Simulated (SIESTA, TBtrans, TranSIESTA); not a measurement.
# Green-function transport: 3 layers of MgO(001) between Au(100) leads, part 3 of 5

Aim: the current through 3 layers of MgO(001) between Au(100) leads as the bias grows, with the potential solved under bias. The current runs along the third cell vector; the first and last atoms are layers of the leads.

SIESTA 5.4.2, TranSIESTA 5.4.2 and TBtrans 5.4.2; PBE, numerical atomic orbitals (DZP), PseudoDojo norm-conserving files converted to PSML; Green functions with half-infinite leads (the session's first sound run).

So far. Step 2 (One principal layer of the lead): SIESTA lists orbital radii in bohr. The longest on the lead's atoms, 6.13 bohr, is 3.24 Å, so two such orbitals overlap up to 6.49 Å; the nearest atoms of layers two apart are 10.63 Å apart. The projectors of the pseudopotentials let the Hamiltonian reach a little farther than the overlap. Step 3 (The junction at zero bias, case first run): The open region is not held to a fixed charge; it ends 0.0021 electron over neutrality, which is small.

## (4) Transmission at zero bias, case first run

This step: PBE, numerical atomic orbitals (DZP), PseudoDojo norm-conserving files converted to PSML; open system by non-equilibrium Green functions (TBtrans 5.4.2).

With the Hamiltonian fixed, the transmission follows on an energy grid along the real axis; no further self-consistency is needed.

TBT.fdf

```
TS.Voltage 0 eV
%block TBT.k
  18 0 0 0.0
  0 18 0 0.0
  0 0 1 0.0
%endblock TBT.k
%block TBT.Contour.line
  from -1.02 eV to 1.02 eV
  delta 0.04 eV
  method mid-rule
%endblock TBT.Contour.line
TBT.T.Bulk true
TBT.DOS.Gf true
TBT.T.Eig 0
TBT.Elecs.Eta 0.0001 eV
%include DEV.fdf
```

Started as:

```sh
OMP_NUM_THREADS=1 mpirun -n 8 tbtrans TBT.fdf > main.tbt0.out
```

Output:

```text
[set-up: chosen lines alone; mixer, timer, moment and ruler lines and repeats of a warning are left out throughout]
                           *  WELCOME TO TBtrans  *
reinit: Reading from file TBT.fdf
reinit: System Label: DEV
tbt: Number of transport k-points = 164
tbt: Electronic temperature (reference)             =  300.0000 K
tbt: No applied bias
tbt:           >> Electrodes <<
tbt: >> Left
tbt:   Chemical shift                               =    0.000000 eV
tbt:   Electronic temperature                       =  300.000000 K
tbt:   Electrode self-energy imaginary Eta          =  0.1000E-03 eV
tbt: >> Right
tbt:   Chemical shift                               =    0.000000 eV
tbt:   Electronic temperature                       =  300.000000 K
tbt:   Electrode self-energy imaginary Eta          =  0.1000E-03 eV
ts:              >> TBtrans contour <<
 Left principal cell is perfect!
 Right principal cell is perfect!
Region (11): [A]-device
  [ 5 -- 15 ]
  [ 1 -- 4 ]
  [ 5 -- 6 ]
  [ 16 -- 19 ]
  [ 14 -- 15 ]
Region (4): [TRI] device region
tbt: [memory] sum of electrode and sparse: 4.651 MB
tbt: Estimated file size of DEV.TBT.nc: 10.092 MB
[...]
Currents (ensure entire Fermi function window):
Left -> Right, V [V] / I [A]:  0.00000     V /  0.00000     A
Left -> Right, V [V] / P [W]:  0.00000     V /  0.00000     W
```

The job ended after 97 s (8 MPI ranks of Arm Neoverse N1, shared host; peak memory 0.33 GiB).

This step gave:

```
transmission at the Fermi level : 0.007488
open channels of the lead       : 0.9287
conductance                     : 0.007495 G₀
conductance per area            : 6.68e12 S/m²
thermopower                     : -2.142 μV/K
```

One spin. The transmission by energy, zero at the Fermi level:

```csv
energy (eV),transmission
-1.000,0.00765
-0.920,0.00749
-0.800,0.00731
-0.720,0.00722
-0.600,0.00712
-0.520,0.00709
-0.400,0.00708
-0.320,0.00708
-0.200,0.00716
-0.120,0.00727
0.000,0.00749
0.120,0.00780
0.200,0.00806
0.320,0.00859
0.400,0.00911
0.480,0.00948
0.600,0.0105
0.720,0.0118
0.800,0.0129
0.880,0.0142
1.000,0.0169
```

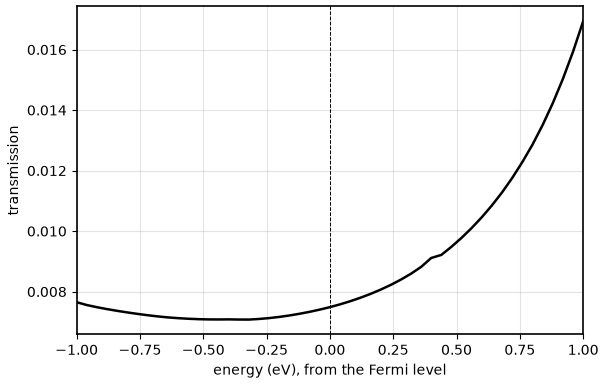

Transmission, plotted against energy.

At the mean Fermi level; k in fractions of b1, b2. Transmission by k, the first 40 of 164 rows:

```csv
k1,k2,weight,t
-0.4444,0,0.006173,3.57e-4
-0.3889,0,0.006173,0.001976
-0.3333,0,0.006173,0.00126
-0.2778,0,0.006173,1.17e-5
-0.2222,0,0.006173,0.004573
-0.1667,0,0.006173,0.0241
-0.1111,0,0.006173,0.06855
-0.05556,0,0.006173,0.1306
0,0,0.003086,0.162
0.5,0,0.003086,6.64e-13
-0.4444,0.05556,0.006173,3.27e-4
-0.3889,0.05556,0.006173,0.001652
-0.3333,0.05556,0.006173,0.001019
-0.2778,0.05556,0.006173,1.40e-5
-0.2222,0.05556,0.006173,0.003777
-0.1667,0.05556,0.006173,0.01935
-0.1111,0.05556,0.006173,0.05429
-0.05556,0.05556,0.006173,0.1038
0,0.05556,0.006173,0.1306
0.05556,0.05556,0.006173,0.1038
0.1111,0.05556,0.006173,0.05429
0.1667,0.05556,0.006173,0.01935
0.2222,0.05556,0.006173,0.003777
0.2778,0.05556,0.006173,1.40e-5
0.3333,0.05556,0.006173,0.001019
0.3889,0.05556,0.006173,0.001652
0.4444,0.05556,0.006173,3.27e-4
0.5,0.05556,0.006173,7.67e-11
-0.4444,0.1111,0.006173,2.08e-4
-0.3889,0.1111,0.006173,9.19e-4
-0.3333,0.1111,0.006173,5.05e-4
-0.2778,0.1111,0.006173,2.76e-5
-0.2222,0.1111,0.006173,0.002292
-0.1667,0.1111,0.006173,0.01063
-0.1111,0.1111,0.006173,0.02863
-0.05556,0.1111,0.006173,0.05429
0,0.1111,0.006173,0.06855
0.05556,0.1111,0.006173,0.05429
0.1111,0.1111,0.006173,0.02863
0.1667,0.1111,0.006173,0.01063
```

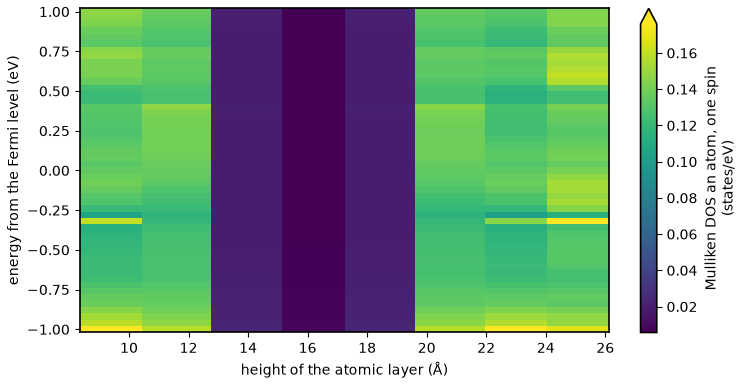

Mulliken DOS an atom, one spin over height of the atomic layer and energy from the Fermi level.

One spin. Table of open channels of the lead by energy, zero at the Fermi level:

| energy (eV) | open channels of the lead |
| --- | --- |
| -1.000 | 0.780 |
| -0.800 | 0.830 |
| -0.600 | 0.867 |
| -0.400 | 0.867 |
| -0.200 | 0.904 |
| 0.000 | 0.929 |
| 0.200 | 0.953 |
| 0.400 | 0.990 |
| 0.600 | 1.03 |
| 0.800 | 0.978 |
| 1.000 | 1.03 |

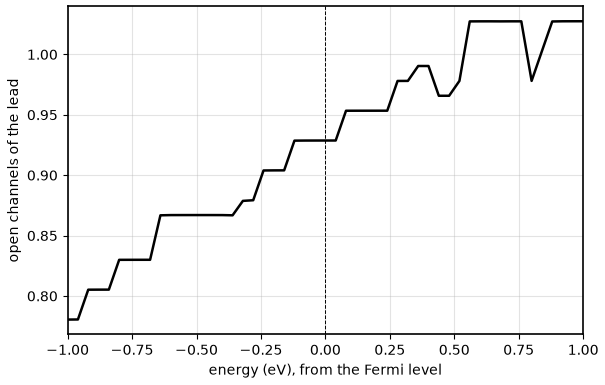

Open channels of the lead, plotted against energy.

One spin; device region. Table of density of states, device by energy, zero at the Fermi level; read off at these points:

| energy (eV) | density of states, device (states/eV) |
| --- | --- |
| -1.000 | 0.942 |
| -0.880 | 0.808 |
| -0.760 | 0.753 |
| -0.640 | 0.713 |
| -0.520 | 0.714 |
| -0.400 | 0.700 |
| -0.320 | 0.963 |
| -0.280 | 0.639 |
| -0.160 | 0.744 |
| -0.080 | 0.780 |
| -0.040 | 0.776 |
| 0.000 | 0.766 |
| 0.040 | 0.755 |
| 0.160 | 0.764 |
| 0.280 | 0.753 |
| 0.400 | 0.785 |
| 0.520 | 0.716 |
| 0.640 | 0.786 |
| 0.720 | 0.800 |
| 0.760 | 0.790 |
| 0.880 | 0.747 |
| 1.000 | 0.789 |

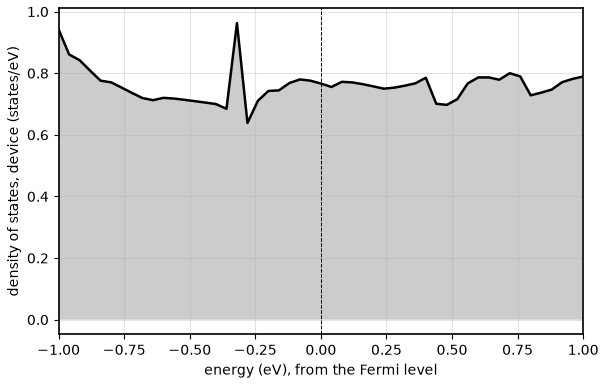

Density of states, device, plotted against energy.

The conductance is 0.00750 G0. The thermopower is negative, since T(E) rises through the Fermi level. By hand: With G0 = 2e²/h = 77.48 µS, G = 0.00750 × 77.48 µS = 0.581 µS, a resistance of 1.72 MΩ a cell. Mott's formula S = −(π²k²T/3e) d ln T/dE has the factor 7.33 µV/K × eV at 300 K; T(−0.05 eV) = 0.007388 and T(+0.05 eV) = 0.007605 give a slope of 0.290 per eV and S ≈ -2.13 µV/K, against -2.14 from the full integral. Per area that is a resistance of 0.150 Ω µm². The largest transmission lies at normal incidence, 0.16.

## (5) The open system under bias, bias -0.3 V

This step: PBE, numerical atomic orbitals (DZP), PseudoDojo norm-conserving files converted to PSML; open system by non-equilibrium Green functions (TranSIESTA 5.4.2).

The lower lead's level is set to -0.15 eV and the upper one's to +0.15 eV. The run starts from the density of the voltage before, since a large jump in bias often fails to converge.

DEV.fdf

```
SystemLabel DEV
NumberOfAtoms 19
NumberOfSpecies 3
%block ChemicalSpeciesLabel
  1 79 Au
  2 8 O
  3 12 Mg
%endblock ChemicalSpeciesLabel
LatticeConstant 1.0 Ang
%block LatticeVectors
  2.948635 0.000000 0.000000
  0.000000 2.948635 0.000000
  0.000000 0.000000 34.460000
%endblock LatticeVectors
AtomicCoordinatesFormat Ang
%block AtomicCoordinatesAndAtomicSpecies
  0.000000 0.000000 1.042500 1
  1.474318 1.474318 3.127500 1
  0.000000 0.000000 5.212500 1
  1.474318 1.474318 7.297500 1
  0.000000 0.000000 9.382500 1
  1.474318 1.474318 11.467500 1
  1.474318 1.474318 14.067500 2
  0.000000 0.000000 14.067500 3
  0.000000 0.000000 16.187500 2
  1.474318 1.474318 16.187500 3
  1.474318 1.474318 18.307500 2
  0.000000 0.000000 18.307500 3
  1.474318 1.474318 20.907500 1
  0.000000 0.000000 22.992500 1
  1.474318 1.474318 25.077500 1
  0.000000 0.000000 27.162500 1
  1.474318 1.474318 29.247500 1
  0.000000 0.000000 31.332500 1
  1.474318 1.474318 33.417500 1
%endblock AtomicCoordinatesAndAtomicSpecies
XC.Functional GGA
XC.Authors PBE
PAO.BasisSize DZP
PAO.EnergyShift 0.01 Ry
PAO.SplitNorm 0.15
Mesh.Cutoff 300 Ry
ElectronicTemperature 300 K
Spin non-polarized
MaxSCFIterations 120
SCF.MustConverge true
SCF.DM.Tolerance 0.002
SCF.H.Tolerance 0.03 eV
TS.SCF.DM.Tolerance 0.0001
TS.SCF.H.Tolerance 3.675e-04 Ry
SCF.Mixer.Method Pulay
SCF.Mixer.Weight 0.05
SCF.Mixer.History 4
WriteMullikenPop 1
%block kgrid.MonkhorstPack
  10 0 0 0.0
  0 10 0 0.0
  0 0 2 0.0
%endblock kgrid.MonkhorstPack
%block TS.Elecs
  Left
  Right
%endblock TS.Elecs
%block TS.Elec.Left
  HS ELEC.TSHS
  DM-init bulk
  chemical-potential Left
  semi-inf-direction -A3
  electrode-position 1
  bulk true
  Eta 0.0001 eV
  Out-of-core false
  tbt.Out-of-core false
%endblock TS.Elec.Left
%block TS.Elec.Right
  HS ELEC.TSHS
  DM-init bulk
  chemical-potential Right
  semi-inf-direction +A3
  electrode-position end -1
  bulk true
  Eta 0.0001 eV
  Out-of-core false
  tbt.Out-of-core false
%endblock TS.Elec.Right
%block TS.ChemPots
  Left
  Right
%endblock TS.ChemPots
%block TS.ChemPot.Left
  mu V/2
  contour.eq
    begin
      C-Left
      T-Left
    end
%endblock TS.ChemPot.Left
%block TS.Contour.C-Left
  part circle
  from -130.0 eV + V/2 to -10 kT + V/2
  points 40
  method g-legendre
%endblock TS.Contour.C-Left
%block TS.Contour.T-Left
  part tail
  from prev to inf
  points 10
  method g-fermi
%endblock TS.Contour.T-Left
%block TS.ChemPot.Right
  mu -V/2
  contour.eq
    begin
      C-Right
      T-Right
    end
%endblock TS.ChemPot.Right
%block TS.Contour.C-Right
  part circle
  from -130.0 eV - V/2 to -10 kT - V/2
  points 40
  method g-legendre
%endblock TS.Contour.C-Right
%block TS.Contour.T-Right
  part tail
  from prev to inf
  points 10
  method g-fermi
%endblock TS.Contour.T-Right
TS.Elecs.Neglect.Principal true
TS.Contours.Eq.Pole 2.5 eV
%block TS.Contours.nEq
  neq
%endblock TS.Contours.nEq
%block TS.Contour.nEq.neq
  part line
  from -|V|/2 - 5 kT to |V|/2 + 5 kT
  delta 0.02 eV
  method mid-rule
%endblock TS.Contour.nEq.neq
Diag.ParallelOverK true
SaveElectrostaticPotential true
DM.UseSaveDM true
SolutionMethod transiesta
TS.Voltage -0.3 eV
TS.SCF.dQ.Converge false
TS.Contours.nEq.Eta 0.005 eV
```

Started as:

```sh
OMP_NUM_THREADS=1 mpirun -n 8 siesta DEV.fdf > main.scf-0.3.out
```

Output:

```text
[set-up: chosen lines alone; mixer, timer, moment and ruler lines and repeats of a warning are left out throughout]
                           *  WELCOME TO SIESTA  *
reinit: Reading from file DEV.fdf
reinit: System Label: DEV
Semicore shell(s) with  8 electrons included in the valence for Au
Semicore shell(s) with  8 electrons included in the valence for Mg
# WARNING: This information might be incomplete!
siesta: System type = bulk
initatomlists: Number of atoms, orbitals, and projectors:     19   313   388
redata: Spin configuration                          = none
redata: Mesh Cutoff                                 =   300.0000 Ry
redata: Max. number of SCF Iter                     =      120
Total number of electrons:   295.000000
siesta: k-grid: Number of k-points = 116
Electrode: Left has very few k-points in the semi-infinite direction, at least 20 is recommended.
ts: Voltage                                         =   -0.3000 Volts
ts: Electronic temperature                          =  300.000000 K
ts: Solution method                                 =    BTD
ts:           >> Electrodes <<
ts: >> Left
ts:   Semi-infinite direction for electrode         = negative wrt. E3
ts:   Chemical shift                                =   -0.150000 eV
ts:   Electronic temperature                        =  300.000000 K
ts:   Bulk H, S in electrode region                 =    T
ts: >> Right
ts:   Semi-infinite direction for electrode         = positive wrt. E3
ts:   Chemical shift                                =    0.150000 eV
ts:   Electronic temperature                        =  300.000000 K
ts:   Bulk H, S in electrode region                 =    T
ts:            >> Residual contour <<
ts:    Number of poles                              =   16
ts:    Number of poles                              =   16
ts:          >> Equilibrium contour <<
ts:         >> non-Equilibrium contour <<
 Left principal cell is perfect!
 Right principal cell is perfect!
Attempting to read DM, EDM from TSDE file... Succeeded...
                     *  WELCOME TO TRANSIESTA  *
InitMesh: MESH = 32 x 32 x 360 = 368640
InitMesh: Mesh cutoff (required, used) =   300.000   301.631 Ry
[...]
transiesta: Charge distribution, target =    295.00000
Total charge                  [Q]  :    295.00208
Device                        [D]  :    142.42390
Left                          [E1] :    75.42801
Left                 / device [C1] :     0.57780
Right                         [E2] :    75.42801
Right                / device [C2] :     0.57236
Other                         [O]  :      0.57199
Excess charge                [dQ]  :  2.07969E-03
ts-q:         D        E1        C1        E2        C2         dQ
ts-q:   142.458    75.428     0.527    75.428     0.612  0.250E-01
[...]
iscf     Eharris(eV)        E_KS(eV)     FreeEng(eV)     dDmax    Ef(eV) dHmax(eV)
ts-scf:    1   -68381.993281   -68384.460215   -68384.460215  0.049417 -2.223595 10.312483
ts-q:   142.302    75.428     0.730    75.428     0.005 -0.535E+00
ts-scf:    2   -68259.764256   -68347.384937   -68347.384937  0.342893 -2.223595 62.205691
ts-q:   142.466    75.428     0.602    75.428     0.609  0.105E+00
ts-scf:    3   -68390.012092   -68386.659400   -68386.659400  0.339814 -2.223595  2.707770
ts-q:   142.427    75.428     0.580    75.428     0.588  0.229E-01
ts-scf:    4   -68385.210891   -68385.951779   -68385.951779  0.021263 -2.223595  1.368248
ts-q:   142.436    75.428     0.582    75.428     0.585  0.304E-01
ts-scf:    5   -68385.977534   -68385.966445   -68385.966445  0.004385 -2.223595  1.146845
ts-q:   142.425    75.428     0.578    75.428     0.575  0.619E-02
ts-scf:    6   -68385.505925   -68385.738657   -68385.738657  0.007535 -2.223595  0.200759
ts-q:   142.424    75.428     0.577    75.428     0.573  0.268E-02
ts-scf:    7   -68385.656411   -68385.697557   -68385.697557  0.001297 -2.223595  0.067933
ts-q:   142.424    75.428     0.577    75.428     0.572  0.187E-02
ts-scf:    8   -68385.678342   -68385.687953   -68385.687953  0.001077 -2.223595  0.012671
ts-q:   142.424    75.428     0.577    75.428     0.572  0.194E-02
ts-scf:    9   -68385.689885   -68385.688923   -68385.688923  0.000116 -2.223595  0.009311
ts-q:   142.424    75.428     0.578    75.428     0.572  0.217E-02
ts-scf:   10   -68385.694367   -68385.691638   -68385.691638  0.000120 -2.223595  0.008607
ts-q:   142.424    75.428     0.578    75.428     0.572  0.190E-02
ts-scf:   11   -68385.687940   -68385.689793   -68385.689793  0.000082 -2.223595  0.006181
ts-q:   142.424    75.428     0.578    75.428     0.572  0.205E-02
ts-scf:   12   -68385.694011   -68385.691902   -68385.691902  0.000115 -2.223595  0.002592
ts-q:   142.424    75.428     0.578    75.428     0.572  0.206E-02
ts-scf:   13   -68385.692164   -68385.692032   -68385.692032  0.000055 -2.223595  0.001828
SCF Convergence by DM+H criterion
max |DM_out - DM_in|         :     0.0000547860
max |H_out - H_in|      (eV) :     0.0018276771
     Q(TS) - Q(dev)          :     0.0020613297
SCF cycle converged after 13 iterations
[...]
siesta: E_KS(eV) =           -58612.2589
[...]
Max    0.703476    constrained
[...]
Max    0.703476    constrained
[...]
transiesta: Charge distribution, target =    295.00000
Total charge                  [Q]  :    295.00206
Device                        [D]  :    142.42400
Left                          [E1] :    75.42801
Left                 / device [C1] :     0.57766
Right                         [E2] :    75.42801
Right                / device [C2] :     0.57239
Other                         [O]  :      0.57199
Excess charge                [dQ]  :  2.06133E-03
[...]
siesta: Final energy (eV):
siesta:  Band Struct. =   -9802.184088
siesta:       Kinetic =   18702.942077
siesta:       Hartree =   17242.239548
siesta:         Edftu =       0.000000
siesta:       Eso     =       0.000000
siesta:    Ext. field =       0.000000
siesta:         Exch. =   -9610.738853
siesta:         Corr. =    -592.889396
siesta:     Bulk bias =       0.000000
siesta:   Exch.-corr. =  -10203.628248
siesta:  Ion-electron =  -55151.237301
siesta:       Ion-ion =  -29202.574985
siesta:       Ekinion =       0.000000
siesta: D3 dispersion =       0.000000
siesta:         Total =  -58612.258909
ts:         E-dN  =       2.685544
ts:     Band Stru =   -4690.555052
ts:       Kinetic =    9468.985826
ts:      Ion-elec =  -55690.714173
ts:         Total =  -68385.692032
siesta:         Fermi =      -2.223595
siesta: Atomic forces (eV/Ang):
siesta:      1    0.000002    0.000002    0.045171
siesta:      2   -0.000001   -0.000001    0.000262
siesta:      3    0.000016   -0.000018    0.039131
siesta:      4   -0.000098    0.000241   -0.112896
siesta:      5    0.000029   -0.000065    0.185881
siesta:      6    0.000063   -0.000177   -0.329487
siesta:      7   -0.000148    0.000315    0.344169
siesta:      8   -0.000006    0.000052   -0.635453
siesta:      9    0.000094   -0.000192   -0.092169
siesta:     10    0.000018   -0.000053    0.025119
siesta:     11    0.000018   -0.000051   -0.504727
siesta:     12    0.000026   -0.000074    0.703476
siesta:     13   -0.000066    0.000179    0.374504
siesta:     14   -0.000078    0.000265   -0.123230
siesta:     15    0.000050   -0.000208    0.035419
siesta:     16    0.000096   -0.000254   -0.007487
siesta:     17   -0.000013    0.000038   -0.019962
siesta:     18    0.000002    0.000002   -0.000343
siesta:     19   -0.000001   -0.000001    0.046129
siesta: ----------------------------------------
siesta:    Tot    0.000002    0.000002   -0.026492
[...]
WARNING: BASIS_ENTHALPY and BASIS_HARRIS_ENTHALPY files are deprecated. They will be removed in future releases.
[...]
Mulliken Atomic Populations:
Atom #   charge [q] valence [e]  Species
     1    -0.000000   19.000000  Au
     2     0.000000   19.000000  Au
     3    -0.000048   19.000048  Au
     4    -0.002789   19.002789  Au
     5     0.009725   18.990275  Au
     6     0.029609   18.970391  Au
     7    -0.833243    6.833243  O
     8     0.827231    9.172769  Mg
     9    -0.965866    6.965866  O
    10     0.906472    9.093528  Mg
    11    -0.835615    6.835615  O
    12     0.826946    9.173054  Mg
    13     0.028327   18.971673  Au
    14     0.008934   18.991066  Au
    15    -0.001544   19.001544  Au
    16    -0.000249   19.000249  Au
    17     0.000049   18.999951  Au
    18    -0.000000   19.000000  Au
    19     0.000000   19.000000  Au
--------------------
 Total    -0.002061
[...]
Job completed
Job completed
```

The job ended after 9.7 min (8 MPI ranks; peak memory 1.5 GiB).

This step gave:

| Property | Result |
| --- | --- |
| excess charge of the open region | 0.00206 e |

Electrostatic, planar mean. Table of potential energy less that at 0 V, bias -0.3 V by z:

| z (Å) | potential energy less that at 0 V, bias -0.3 V (eV) |
| --- | --- |
| 0 | -0.150 |
| 2 | -0.149 |
| 4 | -0.149 |
| 6 | -0.149 |
| 8 | -0.149 |
| 10 | -0.146 |
| 12 | -0.145 |
| 14 | -0.0931 |
| 16 | -0.00883 |
| 18 | 0.0823 |
| 20 | 0.141 |
| 22 | 0.146 |
| 24 | 0.148 |
| 26 | 0.148 |
| 28 | 0.149 |
| 30 | 0.149 |
| 32 | 0.150 |
| 34 | 0.151 |

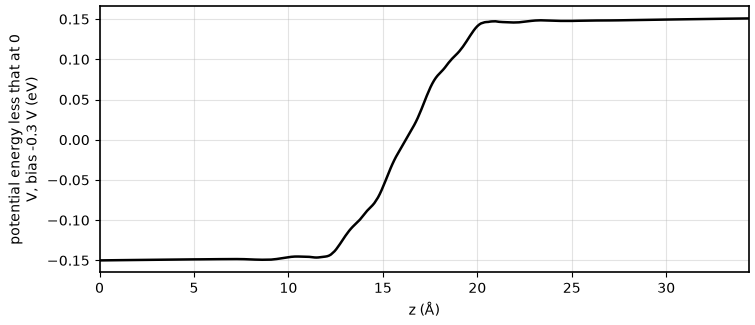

Potential energy less that at 0 V, bias -0.3 V against z.

The open region is not held to a fixed charge; it ends 0.0021 electron over neutrality, which is small. Between means over 1.5 Å inside either lead (below z = 11.5 and above 23.0 Å) the potential energy changes by 97.9 % of the bias.

(Part 3 of 5 ends here.)

[Logs are printed without paths, hosts, clocks, repeated set-up lines and the standing remarks that a program may print on its own settings, such as how far it seeks lower states.]

[Hosts, paths, dates, database ids (printed as entryN), source tags and the programs' standing remarks are cut or masked in the printed files.]

[The hand estimate by Mott's formula is printed only where it lies within 25 % of the full integral.]
